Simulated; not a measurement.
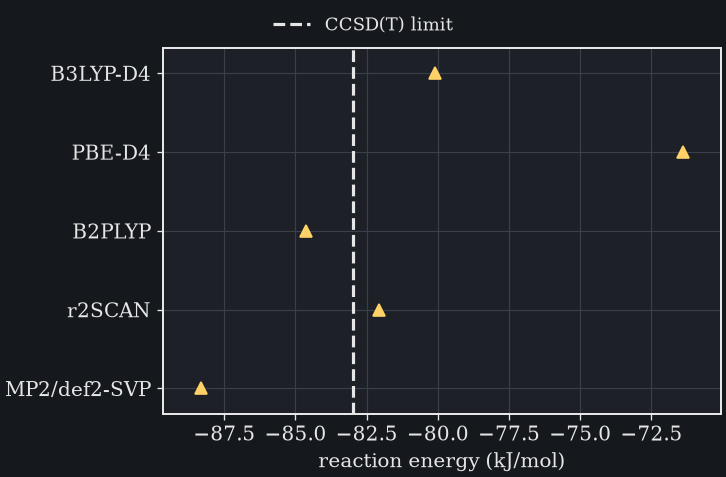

Electronic reaction energy of Si₂N₂H₈ (N[SiH](N)[SiH3]) + H₂S (S) → SiN₂H₆S (N[SiH](N)S) + SiH₄ ([SiH4]) (SMILES in brackets) at several levels (functionals in def2-TZVPP unless a basis is named), isolated molecules at PBE0-D4 triple-zeta geometries, minima by their frequencies, no zero-point or thermal terms. The line is frozen-core CCSD(T) at the basis limit (MP2 extrapolated from triple and quadruple zeta, plus CCSD(T) less MP2 in a smaller set). B2PLYP holds a correlation term that converges slowly with the basis, so part of the distance to the limit is basis error. No dispersion term is added to B2PLYP and r2SCAN. The distance of MP2/def2-SVP to the limit includes basis error.

What range do the values span, the line included?

Answer. From −88.3 kJ/mol (MP2/def2-SVP) to −71.4 kJ/mol (PBE-D4).

Which level comes closest to the line (CCSD(T) limit), and which misses most?

Answer. Closest r2SCAN (−82.1 kJ/mol), against −83.0 kJ/mol; farthest PBE-D4 (−71.4 kJ/mol).
